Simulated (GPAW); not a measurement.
# Across a slab of ZrSe₂

ZrSe₂ in the trigonal space group P3̄m1; a = 3.821 Å and c = 6.706 Å. An unrelaxed 13.4 Å thick slab with its faces normal to [001] was run with PBE in GPAW. The curves are averages over planes parallel to the faces: above, the electron density less that of free spherical atoms; below, what this does to the electrostatic potential. Grey lines mark the atomic planes; the vacuum lies on both sides.

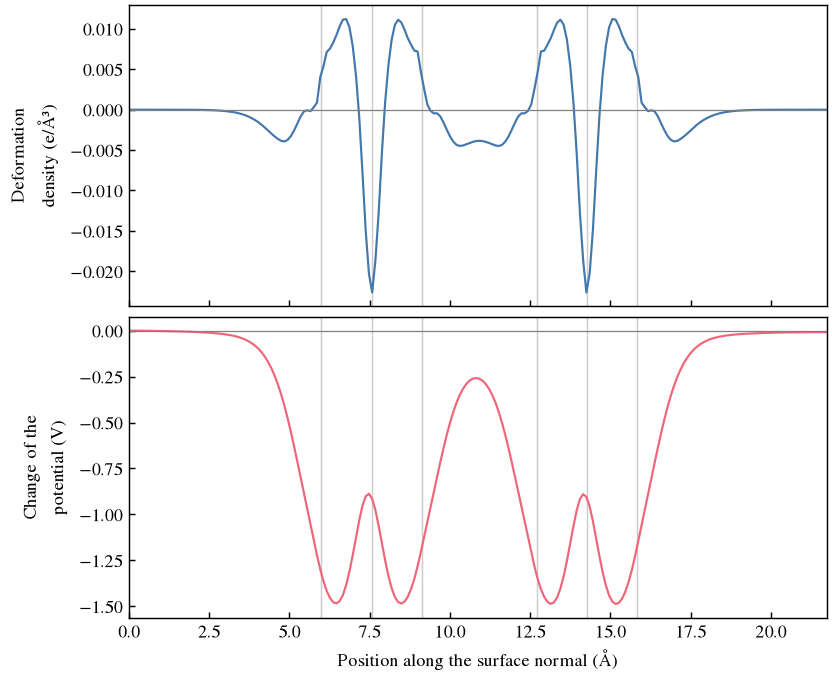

Averaged over the slab the potential changes by −0.93 V. Superposed free atoms alone have a mean inner potential of 14.74 V, so the slab comes to 13.81 V. The inner potential measures how far the electron clouds reach out, and bonding draws them in.

Unless a measurement is named, the values are calculated.

What the underlying runs cost (GPAW, PBE, ZrSe2, cutoff 450 eV), all on 4 MPI ranks of Arm Neoverse V1, shared host:

| run | atoms | k-mesh | wall time |
| --- | --- | --- | --- |
| SCF and density | 3 | 6×6×3 | 6.4 s |
| slab of the crystal | – | 5×3×1 | 38 s |
